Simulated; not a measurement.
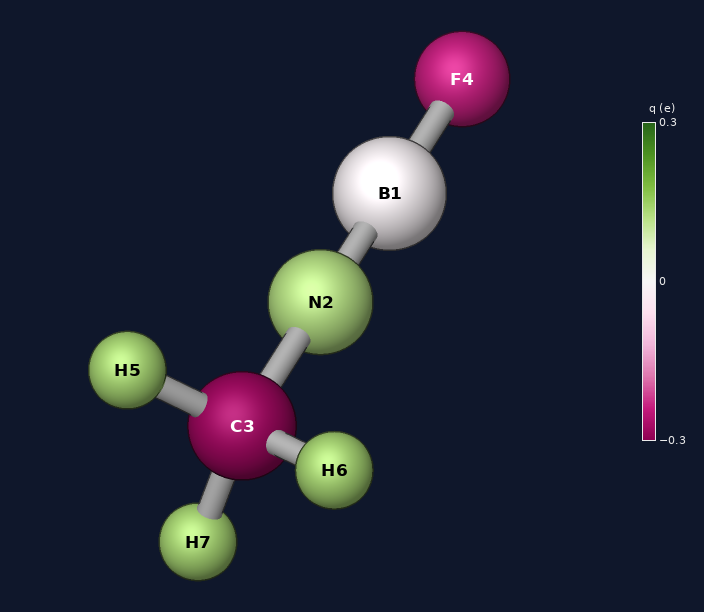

Atoms are coloured by their Mulliken charges. The computed structure is the end point of a PBE0-D4/def2-TZVP optimisation. Level of theory: RKS PBE0-D4/def2-TZVP.

**Which atom carries the highest charge (most positive or least negative)?**

H5, H6, H7 (0.14 e).

**And the lowest?**

C3 (−0.28 e).

List the Mulliken charges.

| atom | value (e) |
| --- | --- |
| B1 | −0.01 |
| N2 | 0.12 |
| C3 | −0.28 |
| F4 | −0.24 |
| H5 | 0.14 |
| H6 | 0.14 |
| H7 | 0.14 |

Mulliken values depend strongly on the basis set and can even reverse the polarity of a bond.

The PBE0-D4/def2-TZVP relaxation behind this (7 atoms in its input) took 10 s of wall time on 4 threads (processor not recorded). The program was a development build.
